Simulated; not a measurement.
# Geometry relaxation, with input and output: C2H4Ga

- system: C2H4Ga, multiplicity 2
- method: PBE0/def2-SVP, UKS

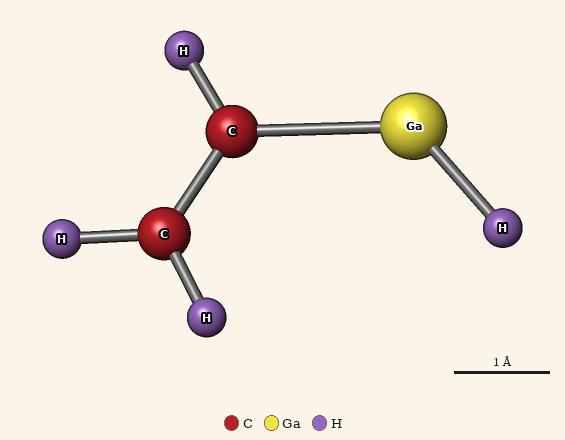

*The input geometry (ball-and-stick view, seen at a tilt). Sticks mark near contacts.*

Bond lengths as drawn: C–C 1.33 Å, C–Ga 1.94 Å, C–H 1.09 Å and Ga–H 1.56 Å.

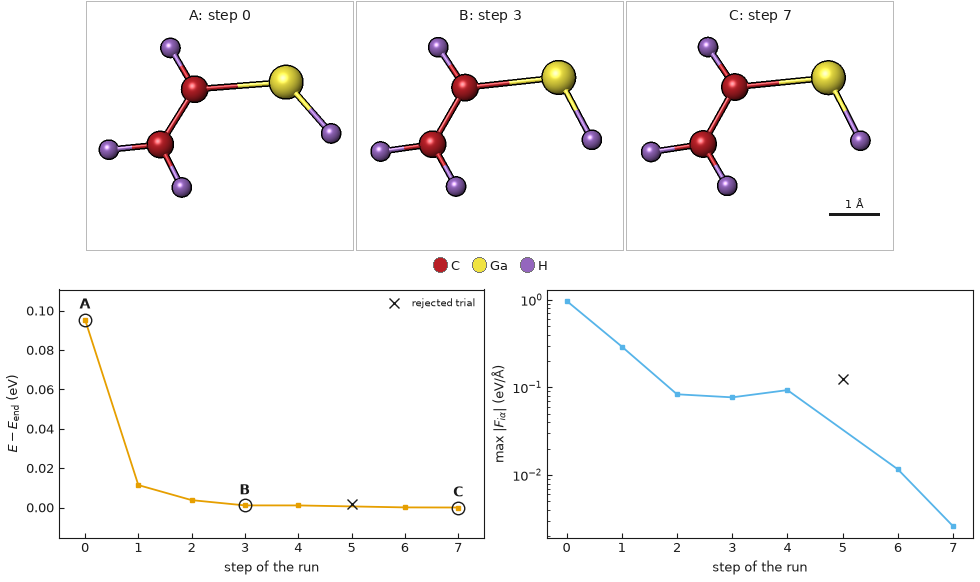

*Frames of the relaxation (ball-and-stick view, seen at a tilt) above the curves, on which the letters mark them (the first geometry is step 0 here and step 1 in the log).*

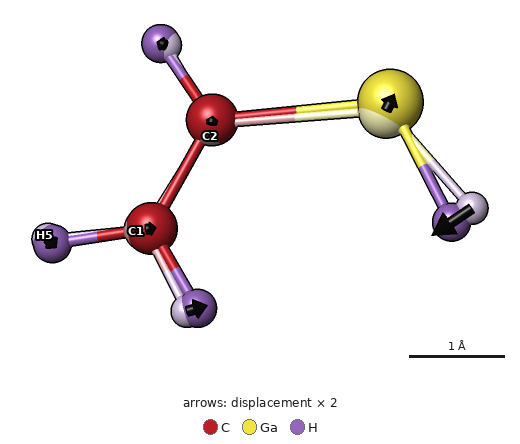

*Start (faint) and end (solid) with the displacements as black arrows, magnified 2 times (ball-and-stick view, seen at a tilt). The two geometries are laid on each other by the best rigid fit.*

The atom that moves furthest after the best rigid fit is H7 (0.26 Å). By element the largest moves are H 0.26 Å, Ga 0.10 Å, C 0.06 Å. Among the contacts that change: Ga3–H7 1.557 → 1.602 Å, C2–Ga3 1.936 → 1.977 Å, C1–H4 1.088 → 1.098 Å, C1–C2 1.332 → 1.341 Å. Among the angles that change: C2–Ga3–H7 129.9° → 115.9°. Over 7 geometry steps the energy falls by 0.096 eV. The largest force component goes from 0.98 to 0.0026 eV/Å. The line search rejected the trial step at point 5 (counted from 0) and went back. (Atoms are counted from 1 in the order of the input.)

The input and output of the run follow.

## Input file
```yaml
basis:
  gaussian:
    orbitals: def2-SVP
crystal:
  periodic: [false, false, false]
  atoms:
    - {symbol: C, position_ang: [-0.837100, 1.175400, 0.060900]}
    - {symbol: C, position_ang: [0.342600, 0.569500, -0.065000]}
    - {symbol: Ga, position_ang: [0.481700, -1.360200, -0.007600]}
    - {symbol: H, position_ang: [-1.762100, 0.620500, 0.200100]}
    - {symbol: H, position_ang: [-0.941100, 2.257800, 0.031600]}
    - {symbol: H, position_ang: [1.232300, 1.179600, -0.202300]}
    - {symbol: H, position_ang: [-0.626900, -2.436700, 0.182000]}
magnetization:
  spin_polarized: true
  initial_magnetization: 1
hamiltonian:
  xc: {name: PBE0}
relax: {}
```

Launch command:
```bash
dft run input.yaml --threads 1 --pin off --max-ram 3480MiB --events-out events.jsonl --progress --plain --runs-dir runs
```

## The program's output
```
The last accepted step is kept in runs//last_step.txt (removed where the run ends without a failure and the disk answers)
Functional definition: PBE0
  name "PBE0"
  parameter a = 0.25
  parameter kappa = 0.804
  parameter beta = 0.06672455060314922
  exchange = (1 - a)*pbe_x(kappa = kappa, mu = beta*pi^2/3) + a*exact_x
  correlation = pbe_c(beta = beta)
888 factors; integrals over basis functions are off by at most 3.9e-4 eV
mean field evaluation 1: about -54482.1386 eV, gradient 4.6e1 eV
mean field evaluation 2: about -54387.8783 eV, gradient 1.1e2 eV
mean field evaluation 4: about -54495.3129 eV, gradient 1.4e1 eV
mean field evaluation 8: about -54497.0052 eV, gradient 3.4e-1 eV
mean field evaluation 16: about -54497.0176 eV, gradient 4.7e-3 eV
mean field -54497.01756303 eV, -2002.7284560361 hartree, gradient 3.9e-5 eV, S^2 0.751741; 2 other end points of the search recorded, 0 dependent functions left out
the calculation of the forces begins
reference -54497.01759035 eV, -2002.7284570402 hartree; 24, 23 occupied and 56, 57 virtual orbitals, 888 factors
relax step   1: F+E_penalty+E_count = -54497.01756303 eV  Δ(F+E_penalty+E_count) = +0.000e0 eV  max|allowed force component| = 9.781e-1 eV/Å  Δτ_max = 0.0000 Å  (45 SCF iters, accepted)
these checks for a lower state are left out or cut short: starts, cluster_reference, orbital_swaps, neighbouring_geometries, increment
888 factors; integrals over basis functions are off by at most 3.6e-4 eV
mean field evaluation 32: about -54497.1017 eV, gradient 2.1e-4 eV
mean field -54497.10166944 eV, -2002.7315468895 hartree, gradient 2.3e-5 eV, S^2 0.752137; 0 other end points of the search recorded, 0 dependent functions left out
the calculation of the forces begins
reference -54497.10169623 eV, -2002.7315478741 hartree; 24, 23 occupied and 56, 57 virtual orbitals, 888 factors
relax step   2: F+E_penalty+E_count = -54497.10166944 eV  Δ(F+E_penalty+E_count) = -8.411e-2 eV  max|allowed force component| = 2.937e-1 eV/Å  Δτ_max = 0.1293 Å  (35 SCF iters, accepted)
these checks for a lower state are left out or cut short: starts, cluster_reference, orbital_swaps, neighbouring_geometries, increment
888 factors; integrals over basis functions are off by at most 3.4e-4 eV
mean field -54497.10931960 eV, -2002.7318280279 hartree, gradient 1.2e-5 eV, S^2 0.752237; 0 other end points of the search recorded, 0 dependent functions left out
the calculation of the forces begins
reference -54497.10934624 eV, -2002.7318290068 hartree; 24, 23 occupied and 56, 57 virtual orbitals, 888 factors
relax step   3: F+E_penalty+E_count = -54497.10931960 eV  Δ(F+E_penalty+E_count) = -7.650e-3 eV  max|allowed force component| = 8.361e-2 eV/Å  Δτ_max = 0.0490 Å  (36 SCF iters, accepted)
these checks for a lower state are left out or cut short: starts, cluster_reference, orbital_swaps, neighbouring_geometries, increment
888 factors; integrals over basis functions are off by at most 3.4e-4 eV
mean field -54497.11199305 eV, -2002.7319262754 hartree, gradient 1.2e-5 eV, S^2 0.752271; 0 other end points of the search recorded, 0 dependent functions left out
the calculation of the forces begins
reference -54497.11201960 eV, -2002.7319272512 hartree; 24, 23 occupied and 56, 57 virtual orbitals, 888 factors
relax step   4: F+E_penalty+E_count = -54497.11199305 eV  Δ(F+E_penalty+E_count) = -2.673e-3 eV  max|allowed force component| = 7.713e-2 eV/Å  Δτ_max = 0.0498 Å  (36 SCF iters, accepted)
these checks for a lower state are left out or cut short: starts, cluster_reference, orbital_swaps, neighbouring_geometries, increment
888 factors; integrals over basis functions are off by at most 3.4e-4 eV
mean field -54497.11200932 eV, -2002.7319268733 hartree, gradient 4.5e-5 eV, S^2 0.752272; 0 other end points of the search recorded, 0 dependent functions left out
the calculation of the forces begins
reference -54497.11203587 eV, -2002.7319278491 hartree; 24, 23 occupied and 56, 57 virtual orbitals, 888 factors
relax step   5: F+E_penalty+E_count = -54497.11200932 eV  Δ(F+E_penalty+E_count) = -1.627e-5 eV  max|allowed force component| = 9.334e-2 eV/Å  Δτ_max = 0.0025 Å  (26 SCF iters, accepted)
these checks for a lower state are left out or cut short: starts, cluster_reference, orbital_swaps, neighbouring_geometries, increment
888 factors; integrals over basis functions are off by at most 3.4e-4 eV
mean field -54497.11145364 eV, -2002.7319064522 hartree, gradient 1.3e-5 eV, S^2 0.752288; 0 other end points of the search recorded, 0 dependent functions left out
the calculation of the forces begins
reference -54497.11148015 eV, -2002.7319074266 hartree; 24, 23 occupied and 56, 57 virtual orbitals, 888 factors
relax step   6: F+E_penalty+E_count = -54497.11145364 eV  Δ(F+E_penalty+E_count) = +5.557e-4 eV  max|allowed force component| = 1.240e-1 eV/Å  Δτ_max = 0.0504 Å  (36 SCF iters, rejected (line search))
these checks for a lower state are left out or cut short: starts, cluster_reference, orbital_swaps, neighbouring_geometries, increment
888 factors; integrals over basis functions are off by at most 3.4e-4 eV
mean field evaluation 64: about -54497.1130 eV, gradient 1.1e-4 eV
mean field -54497.11301258 eV, -2002.7319637425 hartree, gradient 9.0e-6 eV, S^2 0.752262; 0 other end points of the search recorded, 0 dependent functions left out
the calculation of the forces begins
reference -54497.11303912 eV, -2002.7319647176 hartree; 24, 23 occupied and 56, 57 virtual orbitals, 888 factors
relax step   7: F+E_penalty+E_count = -54497.11301258 eV  Δ(F+E_penalty+E_count) = -1.003e-3 eV  max|allowed force component| = 1.160e-2 eV/Å  Δτ_max = 0.0252 Å  (37 SCF iters, accepted)
these checks for a lower state are left out or cut short: starts, cluster_reference, orbital_swaps, neighbouring_geometries, increment
888 factors; integrals over basis functions are off by at most 3.4e-4 eV
mean field -54497.11306913 eV, -2002.7319658206 hartree, gradient 2.3e-5 eV, S^2 0.752262; 0 other end points of the search recorded, 0 dependent functions left out
the calculation of the forces begins
reference -54497.11309566 eV, -2002.7319667956 hartree; 24, 23 occupied and 56, 57 virtual orbitals, 888 factors
relax step   8: F+E_penalty+E_count = -54497.11306913 eV  Δ(F+E_penalty+E_count) = -5.655e-5 eV  max|allowed force component| = 2.595e-3 eV/Å  Δτ_max = 0.0081 Å  (30 SCF iters, accepted)
888 factors; integrals over basis functions are off by at most 3.4e-4 eV
mean field -54497.11306913 eV, -2002.7319658206 hartree, gradient 2.3e-5 eV, S^2 0.752262; 1 other end points of the search recorded, 0 dependent functions left out
the calculation of the forces begins
reference -54497.11309566 eV, -2002.7319667956 hartree; 24, 23 occupied and 56, 57 virtual orbitals, 888 factors
Total energy: -54497.11309566 eV, -2002.7319667956 hartree
Atom 0 at    -0.827552     1.116909     0.062216 Å, force     0.002595    -0.000036    -0.000011 eV/Å
Atom 1 at     0.389185     0.568795    -0.071086 Å, force    -0.000261    -0.001837     0.000320 eV/Å
Atom 2 at     0.576335    -1.398267    -0.016495 Å, force     0.000243     0.000087     0.000118 eV/Å
Atom 3 at    -1.728972     0.506551     0.201568 Å, force     0.001805    -0.000235    -0.000183 eV/Å
Atom 4 at    -0.991017     2.203486     0.039748 Å, force    -0.001680     0.000759    -0.000065 eV/Å
Atom 5 at     1.251387     1.233346    -0.207561 Å, force    -0.002036     0.000274     0.000022 eV/Å
Atom 6 at    -0.779965    -2.224920     0.191309 Å, force    -0.000666     0.000989    -0.000201 eV/Å
Dipole moment:    -0.018540     0.183261    -0.004994 e Å
```

## Trajectory as extended XYZ (Å, eV, eV/Å), 8 frames, from step=1 to step=8
```
7
Properties=species:S:1:pos:R:3:forces:R:3 step=1 energy=-54497.01756
C    -0.8371    1.1754    0.0609   -0.1969   0.1636   0.0188
C     0.3426    0.5695   -0.0650   -0.1271  -0.0689   0.0213
Ga    0.4817   -1.3602   -0.0076    0.9781  -0.4428  -0.1122
H    -1.7621    0.6205    0.2001   -0.2890  -0.1547   0.0439
H    -0.9411    2.2578    0.0316   -0.0626   0.4074  -0.0096
H     1.2323    1.1796   -0.2023    0.2745   0.1716  -0.0414
H    -0.6269   -2.4367    0.1820   -0.5769  -0.0762   0.0791
7
Properties=species:S:1:pos:R:3:forces:R:3 step=2 energy=-54497.10167
C    -0.8441    1.1543    0.0629    0.0555  -0.0498  -0.0065
C     0.3481    0.5540   -0.0643   -0.0098   0.1704  -0.0039
Ga    0.5789   -1.3900   -0.0195    0.0162  -0.2937   0.0103
H    -1.7713    0.5904    0.2041   -0.0706  -0.0743   0.0107
H    -0.9574    2.2445    0.0323   -0.0023   0.0777  -0.0004
H     1.2338    1.1818   -0.2021    0.0494   0.1383  -0.0138
H    -0.6985   -2.3292    0.1862   -0.0385   0.0314   0.0035
7
Properties=species:S:1:pos:R:3:forces:R:3 step=3 energy=-54497.10932
C    -0.8392    1.1420    0.0623    0.0005  -0.0471   0.0082
C     0.3618    0.5591   -0.0664    0.0836   0.0675  -0.0238
Ga    0.5868   -1.4029   -0.0194   -0.0832  -0.0473   0.0132
H    -1.7599    0.5617    0.2015    0.0054  -0.0128   0.0024
H    -0.9670    2.2333    0.0368   -0.0050  -0.0103  -0.0040
H     1.2382    1.2059   -0.2049   -0.0252   0.0197   0.0090
H    -0.7314   -2.2931    0.1898    0.0239   0.0304  -0.0050
7
Properties=species:S:1:pos:R:3:forces:R:3 step=4 energy=-54497.11199
C    -0.8322    1.1271    0.0639   -0.0246  -0.0182  -0.0280
C     0.3778    0.5647   -0.0712    0.0771   0.0143   0.0298
Ga    0.5827   -1.4045   -0.0199   -0.0562   0.0405   0.0070
H    -1.7425    0.5294    0.2055    0.0255   0.0115  -0.0088
H    -0.9797    2.2165    0.0333   -0.0064  -0.0299   0.0232
H     1.2451    1.2263   -0.2025   -0.0368  -0.0331  -0.0191
H    -0.7617   -2.2536    0.1906    0.0213   0.0148  -0.0041
7
Properties=species:S:1:pos:R:3:forces:R:3 step=5 energy=-54497.11201
C    -0.8326    1.1277    0.0640   -0.0118  -0.0224  -0.0294
C     0.3774    0.5657   -0.0714    0.0933  -0.0020   0.0269
Ga    0.5825   -1.4039   -0.0196   -0.0613   0.0436   0.0072
H    -1.7410    0.5276    0.2048    0.0087   0.0141  -0.0053
H    -0.9812    2.2168    0.0341   -0.0085  -0.0261   0.0221
H     1.2464    1.2251   -0.2030   -0.0442  -0.0231  -0.0169
H    -0.7622   -2.2531    0.1908    0.0238   0.0159  -0.0045
7
Properties=species:S:1:pos:R:3:forces:R:3 step=6 energy=-54497.11145 accepted=F
C    -0.8265    1.1113    0.0554    0.0120   0.0236   0.1240
C     0.3951    0.5706   -0.0658   -0.0063  -0.0194  -0.1129
Ga    0.5768   -1.4006   -0.0129   -0.0071   0.0511  -0.0013
H    -1.7250    0.4955    0.1960    0.0221   0.0196  -0.0094
H    -0.9922    2.1988    0.0502   -0.0153  -0.0353  -0.0627
H     1.2516    1.2416   -0.2157   -0.0152  -0.0382   0.0629
H    -0.7905   -2.2114    0.1924    0.0097  -0.0014  -0.0006
7
Properties=species:S:1:pos:R:3:forces:R:3 step=7 energy=-54497.11301
C    -0.8286    1.1195    0.0624    0.0045  -0.0057  -0.0042
C     0.3865    0.5678   -0.0709    0.0070   0.0055   0.0037
Ga    0.5775   -1.3992   -0.0174   -0.0116   0.0014   0.0018
H    -1.7315    0.5117    0.2016   -0.0037  -0.0012   0.0005
H    -0.9887    2.2067    0.0391   -0.0011  -0.0054   0.0025
H     1.2497    1.2312   -0.2067    0.0006   0.0006  -0.0030
H    -0.7756   -2.2317    0.1916    0.0043   0.0048  -0.0012
7
Properties=species:S:1:pos:R:3:forces:R:3 step=8 energy=-54497.11307
C    -0.8276    1.1169    0.0622    0.0026   0.0000   0.0000
C     0.3892    0.5688   -0.0711   -0.0003  -0.0018   0.0003
Ga    0.5763   -1.3983   -0.0165    0.0002   0.0001   0.0001
H    -1.7290    0.5066    0.2016    0.0018  -0.0002  -0.0002
H    -0.9910    2.2035    0.0397   -0.0017   0.0008  -0.0001
H     1.2514    1.2333   -0.2076   -0.0020   0.0003   0.0000
H    -0.7800   -2.2249    0.1913   -0.0007   0.0010  -0.0002
```

## Summary

| quantity | value |
| --- | --- |
| outcome | converged |
| total energy | −2002.731967 hartree |
| basis functions | 80 |
| largest force | 0.003 eV/Å |
| ⟨S²⟩ | 0.752 |
| SCF solution under orbital rotations | stable |
| dipole moment | 0.89 D |
| hardware | 1 thread of Arm Neoverse V1, 24 GiB of memory available, shared host |
| wall time | 46 s |
| peak memory | 0.21 GiB |
